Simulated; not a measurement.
# WSSe/WSSe (bilayer of trigonal-prismatic sheets): band edges against the vacuum level

Wanted: ionisation potential and electron affinity of WSSe/WSSe (bilayer of trigonal-prismatic sheets) from density functionals and G0W0.

Method: density functionals and G0W0, plane waves, PAW, Coulomb interaction cut off across the vacuum.

### Step 1. The structure

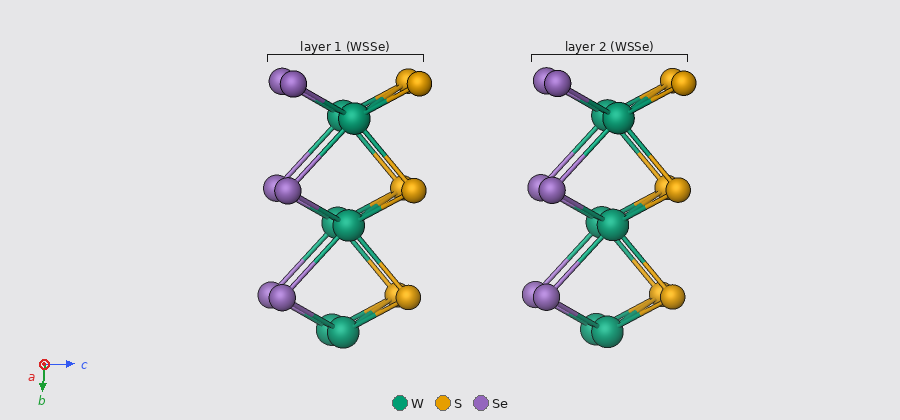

The starting structure, seen from the side, with the c axis across the page (tungsten teal, sulfur orange, selenium purple). 2×3×1 cells are drawn.

The cell holds 6 atoms: 2 W, 2 S and 2 Se. Its edges and angles: a = 3.219 Å, b = 3.219 Å, c = 43.400 Å, α = 90.0°, β = 90.0°, γ = 120.0°. Regions: layer 1 (WSSe), 3 atoms (1 W, 1 S and 1 Se); layer 2 (WSSe), 3 atoms (1 W, 1 S and 1 Se). Vacuum lies along c.

The structure was relaxed with PBE-D3(BJ). In the band run's own cell and settings the largest force is 0.12 eV/Å. The runs that relaxed it are not among those shown. Spin-orbit coupling is left out unless a step names it. The Coulomb interaction is cut off across the vacuum.

### Step 2. PBE, 9×9×1 mesh

Levels along a band path, at the cheap level, show where the edges lie and whether the meshes to come will hold them.

This step: DFT, PBE, plane waves, PAW; PAW set soft_1.

Input file input.yaml:

```yaml
crystal:
  lattice:
    - [3.218727622, 0.0, 0.0]
    - [-1.609363811, 2.7874998886, 0.0]
    - [0.0, 0.0, 43.4]
  atoms:
    - { symbol: W, position: [0.3333333333, 0.6666666667, 0.4232864037] }
    - { symbol: S, position: [0.6666666667, 0.3333333333, 0.4587960503] }
    - { symbol: Se, position: [0.6666666667, 0.3333333333, 0.3836754052] }
    - { symbol: W, position: [0.3333333333, 0.6666666667, 0.5807617583] }
    - { symbol: S, position: [0.6666666667, 0.3333333333, 0.6163245948] }
    - { symbol: Se, position: [0.6666666667, 0.3333333333, 0.541170119] }
  periodic: [true, true, false]
kpoints:
  mp_grid: { grid: [9, 9, 1] }
  band_path:
    path:
      - [0, 0, 0]
      - [0.5, 0, 0]
      - [0.3333333333333, 0.3333333333333, 0]
      - [0, 0, 0]
    npoints: 10
hamiltonian:
  xc: pbe
  pseudopotentials: { kind: paw, paw: { folder: soft_1 } }
scf:
  occupations: { method: fermi_dirac, width: 0.02 }
  n_extra_bands: 6
output:
  eigenvalues: true
  forces: true
  stress: true
  write_density: true
  write_potential: true
  elf: true
  volumetric_format: npy
```

On the command line:

```bash
dft run input.yaml --threads 4 --pin off --max-ram 17510MiB --backend cpu --events-out ev --progress --plain --runs-dir out
```

Numbers of over 12 decimals in the logs are rounded to 6 here.

The log of the run:

```text
scf.n_extra_bands = 6 over 36 filled bands (N_el = 72.0): the run solves 42 bands
Engine: dft, aarch64-unknown-linux-gnu
Pseudopotentials: kind: paw
Pseudopotential: W, paw, valence charge 14, recommended cutoff 420 eV (normal), soft_1/W.paw
Pseudopotential: S, paw, valence charge 6, recommended cutoff 420 eV (normal), soft_1/S.paw
Pseudopotential: Se, paw, valence charge 16, recommended cutoff 420 eV (normal), soft_1/Se.paw
Functional definition: PBE
  parameter kappa = 0.804
  parameter beta = 0.066725
  exchange = pbe_x(kappa = kappa, mu = beta*pi^2/3)
  correlation = pbe_c(beta = beta)
Crystal: 6 atoms, lattice volume = 389.394 Å³
Basis set: ecut = 420 eV, 7717 PW (Γ), exchange–correlation on 48×48×600 points (8 copies of the dense FFT grid, shifted against one another)
Bands: 42, of which v1, the nominal top of the filled ones, is band 36 counted from 1 (35 counted from 0)
Symmetry: 6 space group operations
Space group: P3m1 (ITA 156), of the structure as read, at distance tolerance 7.3e-5 Å
k-points: 12 of 81 (time reversal used)
Non-local potential: W, projectors of the file, l = 0: 3, l = 1: 2, l = 2: 2, l = 3: 1
Non-local potential: S, projectors of the file, l = 0: 2, l = 1: 2, l = 2: 1
Non-local potential: Se, projectors of the file, l = 0: 2, l = 1: 2, l = 2: 3, l = 3: 1
PAW form: soft (Blöchl's): semilocal exchange-correlation on the pseudo side does not see the compensation charge
PAW one-centre angular grid: W, 590 points (default); XC on 64 Gauss nodes
PAW one-centre angular grid: S, 110 points (default); XC on 64 Gauss nodes
PAW one-centre angular grid: Se, 590 points (default); XC on 64 Gauss nodes
Initial density: superposition of atomic densities (neutral atoms: chi_scale 0, normalization atom)
Initial wavefunctions: pseudopotential atomic-orbital guess
Functional: x = pbe(κ = 0.804, μ = 0.219515), c = pbe(β = 0.066725)
SCF iter   1: F=—  HF=-33518.933509 eV  |F-HF|=—  |Δ(HF+E_count)|=         —  Δρ=2.18e-2  dr2=3.04e0  ethr=3.10e-3  ⟨swp⟩=14.5  Hψ=3191  notcnv=0
preconditioner: auto → Resta (q_TF=auto, 2.059 Å⁻¹)  ε∞=2.8  [insulator: Δε(μ)=1.591 eV  Ē_g=8.407 eV  σ=0.020 eV  W_gap=1.00  n_scr=28 (ndim 8)  ℏωp=11.3 eV  f_vac=0.681  D(μ)=0.00/eV (n_scr^D=0)  ε∞_Penn≈2.8  vacuum switching on, ρ_ref=5.1e-3 e/Å³]
SCF iter   2: F=—  HF=-33518.360430 eV  |F-HF|=—  |Δ(HF+E_count)|=   5.73e-1  Δρ=1.10e-2  dr2=1.55e0  ethr=3.10e-3  ⟨swp⟩=4.3  Hψ=1050  notcnv=0  defer=21
SCF iter   3: F=—  HF=-33518.299346 eV  |F-HF|=—  |Δ(HF+E_count)|=   6.11e-2  Δρ=7.19e-3  dr2=1.41e0  ethr=2.16e-3  ⟨swp⟩=4.1  Hψ=882  notcnv=0  defer=18
SCF iter   4: F=—  HF=-33518.170235 eV  |F-HF|=—  |Δ(HF+E_count)|=   1.29e-1  Δρ=2.51e-3  dr2=2.74e-2  ethr=1.96e-3  ⟨swp⟩=3.4  Hψ=764  notcnv=0  defer=17
SCF iter   5: F=—  HF=-33518.186224 eV  |F-HF|=—  |Δ(HF+E_count)|=   1.60e-2  Δρ=1.91e-3  dr2=1.57e-2  ethr=3.81e-5  ⟨swp⟩=4.3  Hψ=1256  notcnv=0  defer=17
SCF iter   6: F=—  HF=-33518.183175 eV  |F-HF|=—  |Δ(HF+E_count)|=   3.05e-3  Δρ=4.99e-4  dr2=1.67e-3  ethr=2.18e-5  ⟨swp⟩=2.9  Hψ=1023  notcnv=0  defer=17
SCF iter   7: F=—  HF=-33518.183440 eV  |F-HF|=—  |Δ(HF+E_count)|=   2.65e-4  Δρ=3.02e-4  dr2=1.31e-3  ethr=2.32e-6  ⟨swp⟩=3.2  Hψ=1088  notcnv=0  defer=17
SCF iter   8: F=—  HF=-33518.183359 eV  |F-HF|=—  |Δ(HF+E_count)|=   8.19e-5  Δρ=2.09e-4  dr2=1.62e-4  ethr=1.82e-6  ⟨swp⟩=2.8  Hψ=700  notcnv=0  defer=17
SCF iter   9: F=—  HF=-33518.183416 eV  |F-HF|=—  |Δ(HF+E_count)|=   5.73e-5  Δρ=1.73e-4  dr2=1.89e-4  ethr=2.25e-7  ⟨swp⟩=3.7  Hψ=1192  notcnv=0  defer=17
SCF iter  10: F=—  HF=-33518.183351 eV  |F-HF|=—  |Δ(HF+E_count)|=   6.53e-5  Δρ=6.71e-5  dr2=2.07e-5  ethr=2.25e-7  ⟨swp⟩=3.3  Hψ=986  notcnv=0  defer=17
SCF iter  11: F=—  HF=-33518.183157 eV  |F-HF|=—  |Δ(HF+E_count)|=   1.93e-4  Δρ=1.42e-5  dr2=1.54e-6  ethr=2.88e-8  ⟨swp⟩=3.0  Hψ=1125  notcnv=0  defer=17
SCF iter  12: F=—  HF=-33518.183158 eV  |F-HF|=—  |Δ(HF+E_count)|=   7.12e-7  Δρ=6.22e-6  dr2=4.95e-7  ethr=2.14e-9  ⟨swp⟩=4.1  Hψ=972  notcnv=0  defer=17
SCF iter  13: F=-33518.183158 eV  HF=-33518.183158 eV  |F-HF|=1.80e-8  |Δ(HF+E_count)|=   1.34e-7  Δρ=3.24e-6  dr2=7.88e-8  ethr=1.39e-10  ⟨swp⟩=26.6  Hψ=5937  notcnv=0
SCF 1 converged in 13 iterations: F = -33518.183158 eV  dr2 = 7.88e-8
[...]
NSCF: frozen V_eff on 31 k-points
WARN: The input density's exchange-correlation potential varies sharply where the density is thin. Do not read a vacuum level from v_tot or v_xc, or from such a field of the output density. On a cell that repeats whose density bears no net charge and no dipole along the vacuum's axis use v_es (v_loc + v_h of the components); under efield.dipole_correction with no amplitude use v_es + v_field, which holds any external [...]
SCF converged after 13 iterations
Free energy (F): -33518.183158 eV
Harris-Foulkes:  -33518.183158 eV  (|F-HF|=1.80e-8)
Internal energy: -33518.183158 eV  (E = F + TS)
E sigma→0 (E₀):  -33518.183158 eV
Fermi energy:    -4.494559 eV
--- Per-component energies (eV) ---
  E_band       = -2284.094833
  E_kinetic    = 1279.077898
  E_local      = -356233.465588  (includes V_loc(G=0)·N_el)
  E_nonlocal   = -690.219409
  E_hartree    = 177445.016621
  E_xc         = -884.781163
  E_vxc        = -810.846700  (∫ρ·V_xc dr)
  E_paw        = -22632.045273  (= ΣΔE_a)
  E_vpaw       = -718.670860  (= ΣTr[D̂ρ^β])
  E_aug_tail   = -0.000426  (compensation charges beyond the density's cutoff)
  E_ewald      = 168198.234181
  E_smearing   = -0.000000  (= −TS)
  E_closure    = 0.000000  (closes the sum)
  Σ components = -33518.183158   (vs F -33518.183158, Δ=0.00e0)
--- Forces (eV/Å), atoms counted from 1 ---
  atom   1  W      0.00000000    -0.00000000    -0.05611184
  atom   2  S      0.00000000     0.00000000     0.00718624
  atom   3  Se     0.00000000     0.00000000    -0.12160356
  atom   4  W     -0.00000000    -0.00000000     0.05503592
  atom   5  S      0.00000000     0.00000000     0.11162696
  atom   6  Se     0.00000000     0.00000000     0.00378251
  max |Σ_I F_I| component: 8.38e-5 eV/Å
--- 2D stress c σ (N/m, compression-positive) ---
        4.097891       0.000000       0.000000
        0.000000       4.097891       0.000000
        0.000000       0.000000       0.000000
  P = ½ c Tr σ = 4.0979 N/m
--- Band table (eV; the first three rows and the last of 12) ---
  k-point 0: bands = [... 32 lower, -6.2644, -6.2644, -5.8059, -5.1145, -2.7590, -2.7590, -2.5117, -2.5117, ... 2 higher]
  k-point 1: bands = [... 32 lower, -6.5166, -6.4170, -5.8156, -5.2372, -3.1711, -2.9345, -2.7766, -2.4137, ... 2 higher]
  k-point 2: bands = [... 32 lower, -6.7652, -6.6778, -6.2900, -5.7369, -3.7189, -3.1258, -3.0709, -2.5719, ... 2 higher]
  k-point 11: bands = [... 32 lower, -8.1495, -7.3768, -5.7372, -5.0578, -3.9136, -3.2302, -2.7213, -1.9742, ... 2 higher]
```

The job ended after 16 s (4 threads of Arm Neoverse V1, shared host; peak memory 0.91 GiB).

Reading the cycles: dr2 is the Hartree energy of the density residual (eV), the measure of convergence; HF is the Harris–Foulkes estimate of the energy, which meets the free energy F at convergence.

Numbers from this step:

```
filled bands                    : 36
gap                             : 1.094 eV
valence top at                  : K
conduction bottom at            : k = (0.167, 0.167, 0.000)
least direct gap                : 1.144 eV
cell height                     : 43.4 Å
thickness between outer atoms   : 10.10 Å
ionisation potential (top face) : 5.766 eV
electron affinity (top face)    : 4.672 eV
```

The gap is indirect, with the least direct gap 0.05 eV higher.

Planar mean of the electrostatic potential energy against height above the sheet's middle:

```
height above the sheet's middle (Å)  planar mean of the electrostatic potential energy (eV)
                                -12                                                  -0.709
                                -11                                                  -0.709
                                -10                                                  -0.709
                                 -9                                                  -0.709
                                 -8                                                  -0.717
                                 -7                                                  -0.874
                                 -6                                                   -4.15
                                 -5                                                   -9.28
                                 -4                                                   -13.7
                                 -3                                                   -18.3
                                 -2                                                   -14.1
                                 -1                                                   -4.32
                                  0                                                  -0.518
                                  1                                                   -5.54
                                  2                                                   -9.12
                                  3                                                   -15.5
                                  4                                                   -15.7
                                  5                                                   -13.3
                                  6                                                   -1.85
                                  7                                                   0.597
                                  8                                                   0.703
                                  9                                                   0.708
                                 10                                                   0.709
                                 11                                                   0.709
                                 12                                                   0.709
```

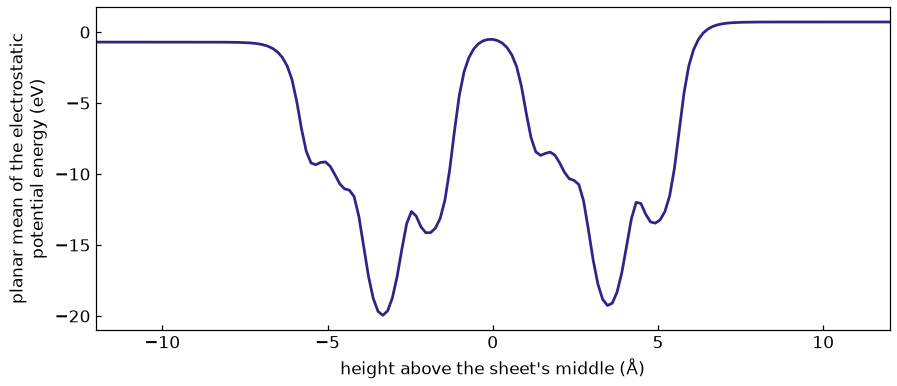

Planar mean of the electrostatic potential energy, plotted against height above the sheet's middle.

### Step 3. HSE06, 6×6×1 mesh

The screened hybrid is the usual rung above semilocal functionals: a quarter of exact exchange, cut off beyond a few ångström.

This step: DFT, HSE06, plane waves, PAW; PAW set soft_1.

Changes to input.yaml since step 2:

```diff
@@ -14,15 +14,15 @@
 kpoints:
-  mp_grid: { grid: [9, 9, 1] }
+  mp_grid: { grid: [6, 6, 1] }
   band_path:
     path:
-      - [0, 0, 0]
-      - [0.5, 0, 0]
-      - [0.3333333333333, 0.3333333333333, 0]
-      - [0, 0, 0]
-    npoints: 10
+      - [0.0, 0.0, 0.0]
+      - [0.5, 0.0, 0.0]
+      - [0.3333333333, 0.3333333333, 0.0]
+      - [0.1666666667, 0.1666666667, 0.0]
+    npoints: 1
 hamiltonian:
-  xc: pbe
+  xc: hse06
   pseudopotentials: { kind: paw, paw: { folder: soft_1 } }
 scf:
-  occupations: { method: fermi_dirac, width: 0.02 }
+  occupations: { method: fixed }
   n_extra_bands: 6
@@ -30,7 +30 @@
   eigenvalues: true
-  forces: true
-  stress: true
-  write_density: true
-  write_potential: true
-  elf: true
-  volumetric_format: npy
```

The log of the run:

```text
[...]
davidson cushion auto → on  (no smearing: the cushion is to keep the highest requested band from converging to the state above it; pin scf.eigensolver.cushion to override)
Crystal: 6 atoms, lattice volume = 389.394 Å³
Basis set: ecut = 420 eV, 7717 PW (Γ)
Bands: 42, of which v1, the nominal top of the filled ones, is band 36 counted from 1 (35 counted from 0)
Symmetry: 6 space group operations
[...]
k-points: 7 of 36 (time reversal used)
[...]
iter 1 solved again at ethr=3.92e-3 eV; its pass at ethr=1.00e-1 eV (dr2=2.82e0 eV) is discarded
[...]
SCF iter  16: F=-33518.177400 eV  HF=-33518.177440 eV  |F-HF|=3.98e-5  |Δ(HF+E_count)|=   9.65e-6  Δρ=3.31e-5  dr2=4.13e-5  ethr=1.89e-7  ⟨swp⟩=2.0  Hψ=651  notcnv=0
SCF 1 stopped early in 16 iterations: F = -33518.177400 eV  dr2 = 4.13e-5
[...]
NSCF: frozen V_eff on 4 k-points
hybrid SCF converged: 2 outer / 14 inner (+16 warm-up), last move |dexx| = 2.68e-6 eV, tail = 1.01e-7 eV
Stability not checked: this state was not tested for a lower state beside it, because the functional holds exact exchange (a hybrid, or Hartree-Fock), whose exchange loop this test does not read (fock_operator; see scf.lower_state_search)
Free energy (F): -33524.051111 eV
Frozen-core exchange: fock
[...]
Internal energy: -33524.051111 eV  (E = F + TS)
E sigma→0 (E₀):  -33524.051111 eV
Fermi energy:    -5.434162 eV
[...]
--- Band table (eV; the first three rows and the last of 7) ---
  k-point 0: bands = [... 32 lower, -6.8121, -6.8121, -6.2732, -5.5185, -2.4725, -2.4725, -2.2514, -2.2514, ... 2 higher]
  k-point 1: bands = [... 32 lower, -7.2967, -7.1779, -6.5209, -5.9022, -3.3591, -2.7716, -2.7414, -2.3712, ... 2 higher]
  k-point 2: bands = [... 32 lower, -7.6331, -7.4041, -6.9140, -6.7867, -3.2796, -3.0157, -2.5470, -2.2946, ... 2 higher]
  k-point 6: bands = [... 32 lower, -8.9787, -8.1465, -6.1549, -5.4342, -3.8353, -3.1110, -2.4232, -1.6266, ... 2 higher]
  the weakly bound empty levels are not read free of the cell's end (exact_exchange)
```

Wall time 2.5 min (4 threads); peak memory 6.2 GiB; 9.4 min of CPU time.

This step gave:

```yaml
gap: 1.599 eV
valence_top_at: K
conduction_bottom_at: K
least_direct_gap: 1.599 eV
cell_height: 43.4 Å
thickness_between_outer_atoms: 10.10 Å
ionisation_potential_top_face: 6.170 eV
electron_affinity_top_face: 4.571 eV
exact_exchange_fraction: 0.25
```

The gap stands +0.50 eV against PBE, and the conduction bottom moves to (0.333, 0.333, 0.000).

(Continued in part 2 of 2.)

[Paths, hosts, dates, memory and timing lines, banners, echoed tables and standing remarks are left out of the program output.]

[Logs are printed without paths, hosts, clocks, repeated set-up lines and the standing remarks that a program may print on its own settings, such as how far it seeks lower states.]

[Runs of the session that timed out or met a known fault of the program may be left out.]

[Cells called generated may have been cut or substituted from an entry of the Crystallography Open Database or the Materials Project.]

[Hosts, paths, dates, database ids (printed as entryN), source tags and the programs' standing remarks are cut or masked in the printed files.]
